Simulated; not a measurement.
## What SrSe4S (built on the sites of a database entry of SrSO4) distorts into

Which phase does SrSe4S (built on the sites of a database entry of SrSO4) fall into along its unstable mode, and how much energy does it gain?

Calculated with an electronic-structure code; DFT PBE, scalar-relativistic, plane waves, norm-conserving pseudopotentials.

The structure was built from a prototype and need not be the compound's stable phase.

**1. The structure**

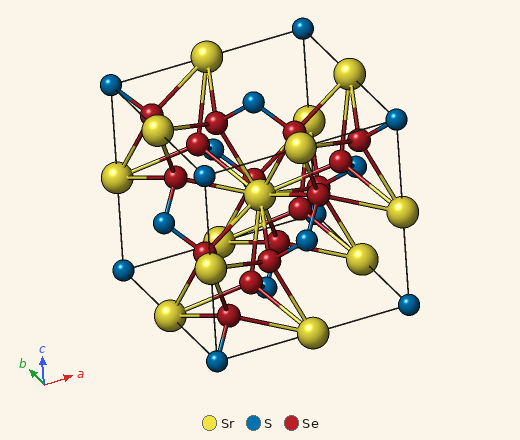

Start, viewed from a free direction; strontium yellow, sulfur blue, selenium red. This picture shows the conventional cell, with its axes. Bonds to atoms that aren't drawn are left out. Some periodic images of atoms are drawn too.

Structure file:

```cif
data_structure
_symmetry_space_group_name_H-M 'F-43m'
_symmetry_Int_Tables_number 216
_cell_length_a 9.5192
_cell_length_b 9.5192
_cell_length_c 9.5192
_cell_angle_alpha 90.000
_cell_angle_beta 90.000
_cell_angle_gamma 90.000
_cell_volume 862.58
loop_
_atom_site_label
_atom_site_type_symbol
_atom_site_symmetry_multiplicity
_atom_site_Wyckoff_symbol
_atom_site_fract_x
_atom_site_fract_y
_atom_site_fract_z
_atom_site_occupancy
Sr1 Sr 4 b 0.50000 0.00000 0.00000 1
S1 S 4 a 0.00000 0.00000 0.00000 1
Se1 Se 16 e 0.36280 0.13720 0.36280 1
```

**2. Linear response at the zone centre**

The cell comes from relaxations at this level that are not shown. The zone centre is the only wavevector solved here; it holds the modes that light can see, as far as symmetry allows. No field response is asked, since the mesh shows no gap.

Input file input.yaml:

```yaml
crystal:
  lattice:
    - [0.0, 4.7595965469, 4.7595965469]
    - [4.7595965469, 0.0, 4.7595965469]
    - [4.7595965469, 4.7595965469, 0.0]
  atoms:
    - { symbol: Sr, position: [0.5, 0.5, 0.5] }
    - { symbol: S, position: [0.0, 0.0, 0.0] }
    - { symbol: Se, position: [0.8628027836, 0.8628027836, 0.8628027836] }
    - { symbol: Se, position: [0.4115916491, 0.8628027836, 0.8628027836] }
    - { symbol: Se, position: [0.8628027836, 0.4115916491, 0.8628027836] }
    - { symbol: Se, position: [0.8628027836, 0.8628027836, 0.4115916491] }
kpoints:
  mp_grid: { grid: [8, 8, 8] }
hamiltonian:
  xc: pbe
  pseudopotentials: { kind: nc }
scf:
  occupations: { method: methfessel_paxton, width: 0.2 }
output:
  eigenvalues: true
phonons:
  method: dfpt
```

On the command line:

```bash
> dft run input.yaml --threads 8 --pin off --max-ram 14336MiB --backend cpu --events-out ev --progress --plain --runs-dir out
```

Numbers of over 12 decimals in the logs are rounded to 6 here.

What it wrote:

```text
Engine: dft, x86_64-unknown-linux-gnu
Pseudopotentials: kind: nc
Pseudopotential: Sr, nc, valence charge 10, recommended cutoff 925.187132 eV (normal), Sr.nc.paw (PseudoDojo's, or run here from an input of PseudoDojo's: the run reads no file of this project's for it)
Pseudopotential: S, nc, valence charge 6, recommended cutoff 770 eV (normal), S.nc.paw (PseudoDojo's, or run here from an input of PseudoDojo's: the run reads no file of this project's for it)
Pseudopotential: Se, nc, valence charge 16, recommended cutoff 1170.089609 eV (normal), Se.nc.paw
Functional definition: PBE
  parameter kappa = 0.804
  parameter beta = 0.066725
  exchange = pbe_x(kappa = kappa, mu = beta*pi^2/3)
  correlation = pbe_c(beta = beta)
Crystal: 6 atoms, lattice volume = 215.646 Å³
Basis set: ecut = 1170.089609 eV, 19603 PW (Γ), exchange–correlation on 160×160×160 points (8 copies of the dense FFT grid, shifted against one another)
Bands: 48, of which v1, the nominal top of the filled ones, is band 40 counted from 1 (39 counted from 0)
Symmetry: 24 space group operations
k-points: 150 of 512 (irreducible under 2 space group operations, time reversal used)
Non-local potential: Sr, projectors of the file, l = 0: 2, l = 1: 2, l = 2: 2
Non-local potential: S, projectors of the file, l = 0: 2, l = 1: 2, l = 2: 2
Non-local potential: Se, projectors of the file, l = 0: 2, l = 1: 2, l = 2: 2
Initial density: superposition of atomic densities (chi_scale 0.1, normalization cell, long waves kept (reshape's long-wave potential 0.01 eV rms))
Initial wavefunctions: pseudopotential atomic-orbital guess
Functional: x = pbe(κ = 0.804, μ = 0.219515), c = pbe(β = 0.066725)
SCF iter   1: F=—  HF=-14429.516452 eV  |F-HF|=—  |Δ(HF+E_count)|=         —  Δρ=3.62e-2  dr2=6.91e0  ethr=3.10e-3  ⟨swp⟩=7.4  Hψ=31462  notcnv=0
preconditioner: auto → LDOS  [metal: Δε(μ)=0.047 eV  Ē_g=7.262 eV  σ=0.200 eV  W_gap=0.20  n_scr=58 (ndim 8)  ℏωp=14.3 eV  f_vac=0.174  D(μ)=3.93/eV (n_scr^D=14)  β→1.0]
SCF iter   2: F=—  HF=-14427.689681 eV  |F-HF|=—  |Δ(HF+E_count)|=    1.83e0  S|Δr|=    0.00e0  Δρ=1.23e-2  dr2=6.70e-1  ethr=3.10e-3  ⟨swp⟩=5.1  Hψ=14318  notcnv=0  defer=273
SCF iter   3: F=—  HF=-14427.562813 eV  |F-HF|=—  |Δ(HF+E_count)|=   1.27e-1  S|Δr|=    0.00e0  Δρ=3.14e-3  dr2=3.83e-2  ethr=8.37e-4  ⟨swp⟩=3.3  Hψ=10349  notcnv=0  defer=345
SCF iter   4: F=—  HF=-14427.554507 eV  |F-HF|=—  |Δ(HF+E_count)|=   8.31e-3  S|Δr|=    0.00e0  Δρ=8.87e-4  dr2=1.46e-3  ethr=4.78e-5  ⟨swp⟩=2.1  Hψ=9885  notcnv=0  defer=343
SCF iter   5: F=—  HF=-14427.554432 eV  |F-HF|=—  |Δ(HF+E_count)|=   7.45e-5  S|Δr|=    0.00e0  Δρ=1.38e-4  dr2=6.78e-5  ethr=1.82e-6  ⟨swp⟩=2.1  Hψ=10265  notcnv=0  defer=343
SCF iter   6: F=—  HF=-14427.554477 eV  |F-HF|=—  |Δ(HF+E_count)|=   4.53e-5  S|Δr|=    0.00e0  Δρ=3.18e-5  dr2=1.35e-6  ethr=8.48e-8  ⟨swp⟩=3.1  Hψ=14014  notcnv=0  defer=343
SCF iter   7: F=—  HF=-14427.555051 eV  |F-HF|=—  |Δ(HF+E_count)|=   5.74e-4  S|Δr|=    0.00e0  Δρ=6.82e-6  dr2=1.42e-7  ethr=1.69e-9  ⟨swp⟩=2.5  Hψ=11758  notcnv=0  defer=343
SCF iter   8: F=—  HF=-14427.555051 eV  |F-HF|=—  |Δ(HF+E_count)|=   3.71e-8  S|Δr|=    0.00e0  Δρ=1.28e-6  dr2=3.01e-9  ethr=1.78e-10  ⟨swp⟩=2.0  Hψ=9907  notcnv=0  defer=343
SCF iter   9: F=—  HF=-14427.555051 eV  |F-HF|=—  |Δ(HF+E_count)|=  2.75e-10  S|Δr|=    0.00e0  Δρ=2.75e-7  dr2=1.24e-10  ethr=3.76e-12  ⟨swp⟩=3.0  Hψ=14751  notcnv=0  defer=343
SCF iter  10: F=-14427.555051 eV  HF=-14427.555051 eV  |F-HF|=1.46e-11  |Δ(HF+E_count)|=  9.09e-12  S|Δr|=    0.00e0  Δρ=3.98e-8  dr2=2.97e-12  ethr=1.00e-12  ⟨swp⟩=20.6  Hψ=53940  notcnv=0
SCF 1 converged in 10 iterations: F = -14427.555051 eV  dr2 = 2.97e-12
DFPT response loops at Γ: preconditioner auto → none (partly filled bands, converged f_vac=0.224); β = 0.50; Broyden in place of MSR1
the run's response loops start from zero, take more passes and end by a threshold: the memory limit or budget leaves too little room for the subspace of the ground state's own states beside the solves, or none could be made (phonons.method)
SCF converged after 10 iterations
Stability not checked: this state was not tested for a lower state beside it, because cold or Methfessel-Paxton smearing, or corrected tetrahedra, fill the levels in a way that the test cannot read (fill_not_monotonic; see scf.lower_state_search)
Free energy (F): -14427.555051 eV
Harris-Foulkes:  -14427.555051 eV  (|F-HF|=1.46e-11)
Internal energy: -14427.548991 eV  (E = F + TS)
E sigma→0 (E₀):  -14427.553536 eV
Entropy (-TS):   -0.006060 eV (-1.010 meV/atom)
Fermi energy:    5.063845 eV
--- Per-component energies (eV) ---
  E_band       = -1884.963948
  E_kinetic    = 8884.768287
  E_local      = -15084.082403  (includes V_loc(G=0)·N_el)
  E_nonlocal   = -4837.884778
  E_hartree    = 5624.661626
  E_xc         = -2945.598043
  E_vxc        = -2097.088164  (∫ρ·V_xc dr)
  E_ewald      = -6069.413681
  E_smearing   = -0.006060  (= −TS)
  E_closure    = -0.000000  (closes the sum)
  Σ components = -14427.555051   (vs F -14427.555051, Δ=0.00e0)
--- Band table (eV; the first three rows and the last of 150) ---
  k-point 0: bands = [... 36 lower, 3.5996, 3.5996, 5.2742, 5.2742, 5.2742, 6.2346, 6.9500, 6.9500, ... 4 higher]
  k-point 1: bands = [... 36 lower, 3.5382, 3.7847, 5.0679, 5.0679, 5.2767, 6.4194, 7.0770, 7.1360, ... 4 higher]
  k-point 2: bands = [... 36 lower, 3.3423, 4.1278, 4.7211, 4.7211, 5.2829, 6.6331, 7.4429, 7.4429, ... 4 higher]
  k-point 149: bands = [... 36 lower, 2.7756, 4.4293, 4.4293, 4.6029, 5.2916, 6.8496, 7.5731, 7.6957, ... 4 higher]
--- Phonons (Γ-DFPT): 3 representative perturbations + reference, on 150 of 512 k-points (Σ response iterations 26) ---
  k mesh reduced under 2 symmetry operations, with k and −k counted as one. Each operation leaves every solved perturbation unchanged. A smaller set is not used because it would not reduce the number of displacements times k-points to solve
  ASR residual: 5.004e-4 → 0.000e0 eV/Å²; symmetrization residual: 1.245e-4 eV/Å²
  ASR residual per site (eV/Å²): 1.09e-5 5.00e-4 1.56e-4 1.56e-4 1.56e-4 1.56e-4
  Γ frequencies (cm⁻¹): -128.68 -128.68 -128.68 -71.87 -71.87 -71.87 0.00 0.00 0.00 40.78 40.78 40.78 46.49 46.49 176.71 299.86 299.86 299.86
  non-analytic LO–TO correction: not included (Born effective charges unavailable; polar crystals: no LO–TO splitting at Γ)
```

Elapsed: 4.1 min, on 8 threads of AMD EPYC 9R45 (Zen 5), shared host; peak memory 14 GiB.

Numbers from this step:

```yaml
volume_per_atom: 35.94 Å³
gap_on_the_k_mesh: 0 eV
sum_rule_residual_before_enforcement: 5.00e-4 eV/Å²
point_group: -43m
highest_optical_mode_at_the_zone_centre_no_lo_to_term: 299.9 cm⁻¹
lowest_optical_zone_centre_mode: -128.7 cm⁻¹
```

Patterns of degenerate modes are one choice out of their space. Modes at Γ, with each element's share of the kinetic energy (negative means imaginary):

| mode | frequency (cm⁻¹) | symmetry | Sr % | S % | Se % |
| --- | --- | --- | --- | --- | --- |
| 1 | -128.7 | T1 | 0 | 0 | 100 |
| 2 | -128.7 | T1 | 0 | 0 | 100 |
| 3 | -128.7 | T1 | 0 | 0 | 100 |
| 4 | -71.9 | T2 | 63 | 0 | 37 |
| 5 | -71.9 | T2 | 63 | 0 | 37 |
| 6 | -71.9 | T2 | 63 | 0 | 37 |
| 7 | 0.0 | acoustic | 20 | 7 | 73 |
| 8 | 0.0 | acoustic | 20 | 7 | 73 |
| 9 | 0.0 | acoustic | 20 | 7 | 73 |
| 10 | 40.8 | T2 | 17 | 5 | 78 |
| 11 | 40.8 | T2 | 17 | 5 | 78 |
| 12 | 40.8 | T2 | 17 | 5 | 78 |
| 13 | 46.5 | E | 0 | 0 | 100 |
| 14 | 46.5 | E | 0 | 0 | 100 |
| 15 | 176.7 | A1 | 0 | 0 | 100 |
| 16 | 299.9 | T2 | 0 | 88 | 12 |
| 17 | 299.9 | T2 | 0 | 88 | 12 |
| 18 | 299.9 | T2 | 0 | 88 | 12 |

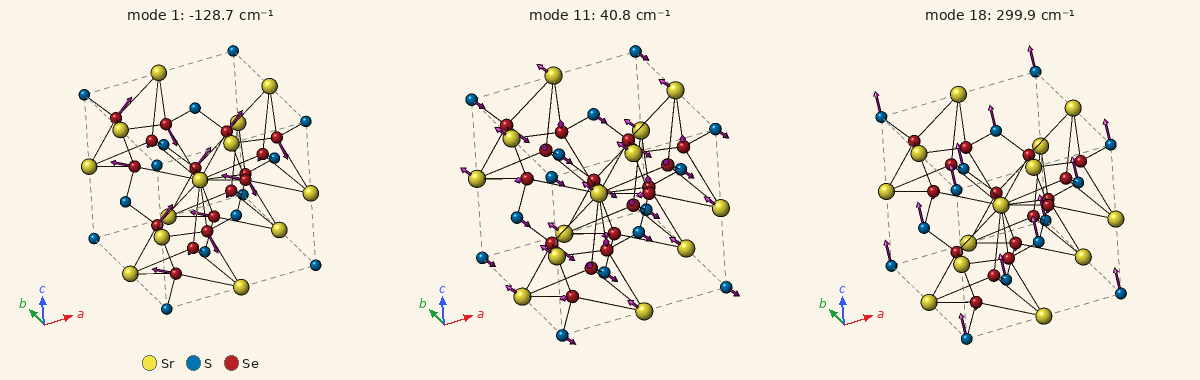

Displacement patterns of modes 1, 11 and 18 at Γ; arrows are exaggerated. Bonds to atoms that aren't drawn are left out. Some periodic images of atoms are drawn too.

Before it was imposed, the acoustic sum rule was missed by 5.0e-4 eV/Å². Small misses are needed for a sound result but don't prove that mesh and cutoff are converged. The lowest optical mode is imaginary, 128.7i cm⁻¹, so the energy falls along it.

**3. The mode frozen in, largest atomic shift 0 Å**

The mode followed lies at Γ with frequency 128.7i cm⁻¹ and is 3-fold degenerate, the softest among the wavevectors solved. At small amplitude the distorted cell has space group no. 82 by a symmetry search on the positions. The undistorted cell that holds it gives the zero of energy on the same k mesh.

Edit input.yaml of step 2 so:

```diff
@@ -20,4 +20,4 @@
 output:
+  forces: true
+  stress: true
   eigenvalues: true
-phonons:
-  method: dfpt
```

What it wrote:

```text
[...]
Crystal: 6 atoms, lattice volume = 215.646 Å³
Basis set: ecut = 1170.089609 eV, 19603 PW (Γ), exchange–correlation on 160×160×160 points (8 copies of the dense FFT grid, shifted against one another)
Bands: 48, of which v1, the nominal top of the filled ones, is band 40 counted from 1 (39 counted from 0)
Symmetry: 24 space group operations
[...]
k-point 0: bands = [... 36 lower, 3.5995, 3.5995, 5.2742, 5.2742, 5.2742, 6.2346, 6.9500, 6.9500, ... 4 higher]
  k-point 1: bands = [... 36 lower, 3.5382, 3.7847, 5.0679, 5.0679, 5.2767, 6.4194, 7.0769, 7.1360, ... 4 higher]
  k-point 2: bands = [... 36 lower, 3.3423, 4.1278, 4.7211, 4.7211, 5.2828, 6.6331, 7.4428, 7.4428, ... 4 higher]
  k-point 28: bands = [... 36 lower, 3.3246, 4.0199, 4.0880, 4.1501, 6.3990, 6.7671, 7.4296, 7.9962, ... 4 higher]
[key lines of the parts left out:]
SCF converged after 8 iterations
Free energy (F): -14427.555051 eV
Fermi energy:    5.063825 eV
P = ⅓ Tr σ = 0.0013 GPa (0.013 kbar)
```

Run time: 4.4 s. Hardware: 8 threads; peak memory 2.3 GiB.

Numbers from this step:

```
pressure                         : 0.001276 GPa
energy from the undistorted cell : 0 meV/atom
```

The run ends at a pressure of 0.00 GPa, with forces up to 4.9e-4 eV/Å.

**4. The mode frozen in, largest atomic shift 0.6 Å**

The atoms are moved along the unstable eigenvector, the largest shift by 0.6 Å, with the cell fixed.

input.yaml, the sections that differ from step 3:

```yaml
crystal:
  lattice:
    - [0.0, 4.7595965469, 4.7595965469]
    - [4.7595965469, 0.0, 4.7595965469]
    - [4.7595965469, 4.7595965469, 0.0]
  atoms:
    - { symbol: Sr, position: [0.5, 0.5, 0.5] }
    - { symbol: S, position: [0.0, 0.0, 0.0] }
    - { symbol: Se, position: [0.8628027836, 0.9519414458, 0.7736641215] }
    - { symbol: Se, position: [0.4115916491, 0.7736641215, 0.9519414458] }
    - { symbol: Se, position: [0.9519414458, 0.4115916491, 0.8628027836] }
    - { symbol: Se, position: [0.7736641215, 0.8628027836, 0.4115916491] }
# kpoints, hamiltonian, scf, output: as in step 3
```

What it wrote:

```text
[...]
Crystal: 6 atoms, lattice volume = 215.646 Å³
Basis set: ecut = 1170.089609 eV, 19603 PW (Γ), exchange–correlation on 160×160×160 points (8 copies of the dense FFT grid, shifted against one another)
Bands: 48, of which v1, the nominal top of the filled ones, is band 40 counted from 1 (39 counted from 0)
Symmetry: 4 space group operations
[...]
k-point 0: bands = [... 36 lower, 3.1986, 3.6052, 4.5306, 4.5306, 4.8989, 6.1527, 6.6424, 6.6424, ... 2 higher]
  k-point 1: bands = [... 36 lower, 3.1498, 3.5243, 4.4332, 4.4964, 5.0151, 6.1464, 6.6628, 6.7357, ... 2 higher]
  k-point 2: bands = [... 36 lower, 3.0686, 3.4374, 4.1947, 4.4719, 5.1295, 6.1894, 6.7469, 6.9430, ... 2 higher]
  k-point 77: bands = [... 36 lower, 3.2135, 3.4508, 3.8256, 4.1898, 5.5570, 6.1271, 6.6492, 7.4564, ... 2 higher]
[key lines of the parts left out:]
SCF converged after 10 iterations
Free energy (F): -14428.719500 eV
Fermi energy:    4.829096 eV
P = ⅓ Tr σ = -3.0933 GPa (-30.933 kbar)
```

Run time: 12 s. Hardware: 8 threads; peak memory 3.2 GiB; 90 s of CPU time.

This step gave:

```yaml
pressure: -3.093 GPa
gap_on_the_k_mesh: 0.3315 eV
energy_from_the_undistorted_cell: -194.7 meV/atom
```

The energy, extrapolated to zero smearing, is -194.74 meV/atom against the undistorted cell.

The run ends at a pressure of -3.09 GPa, with forces up to 0.57 eV/Å.

**5. Energy along the mode, all amplitudes (two of the runs are shown above)**

An imaginary frequency means negative curvature, so the energy should fall and then rise again as anharmonic terms take over.

This step gave:

```
depth at the lowest point sampled  : 194.7 meV/atom
largest atomic shift at that point : 0.6 Å
```

The energy from the parent by largest atomic shift:

| largest atomic shift (Å) | energy from the parent (meV/atom) |
| --- | --- |
| 0.000 | 0 |
| 0.040 | -2.68 |
| 0.080 | -10.3 |
| 0.140 | -29.0 |
| 0.220 | -62.0 |
| 0.320 | -108 |
| 0.450 | -160 |
| 0.600 | -195 |

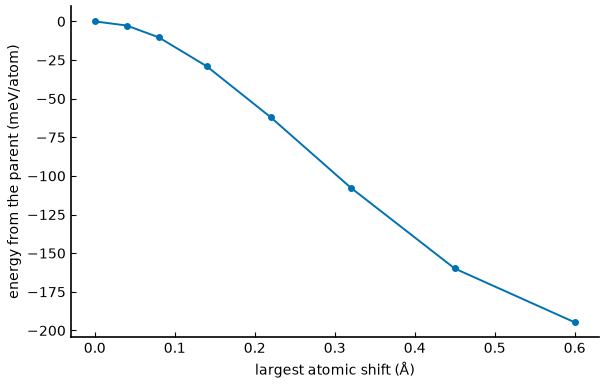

Energy from the parent, plotted against largest atomic shift.

Displacement at unit largest shift by atom:

| atom | x (Å) | y (Å) | z (Å) | size |
| --- | --- | --- | --- | --- |
| Sr1 | 0.000 | 0.000 | 0.000 | 0.000 |
| S2 | 0.000 | 0.000 | 0.000 | 0.000 |
| Se3 | 0.000 | -0.707 | 0.707 | 1.000 |
| Se4 | 0.000 | 0.707 | -0.707 | 1.000 |
| Se5 | 0.000 | 0.707 | 0.707 | 1.000 |
| Se6 | 0.000 | -0.707 | -0.707 | 1.000 |

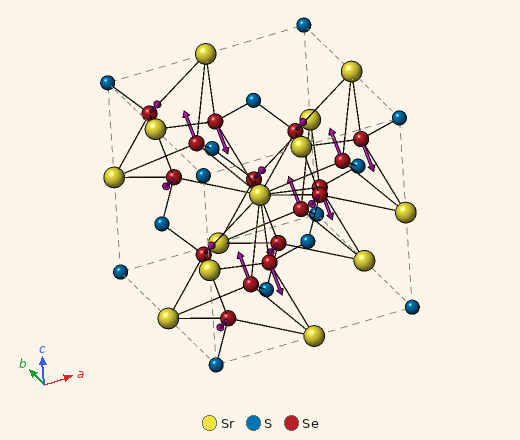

Displacement at unit largest shift as arrows, the longest 1.000 Å. Bonds to atoms that aren't drawn are left out. Some periodic images of atoms are drawn too.

The lowest of the steps tried is the last one, at 0.6 Å, 195 meV/atom below the parent; the bottom of the well need not coincide with a step.

[end of part 1 of 3]

[Logs are printed without paths, hosts, clocks, repeated set-up lines and the standing remarks that a program may print on its own settings, such as how far it seeks lower states.]

[Hosts, paths, dates, database ids (printed as entryN), source tags and the programs' standing remarks are cut or masked in the printed files.]
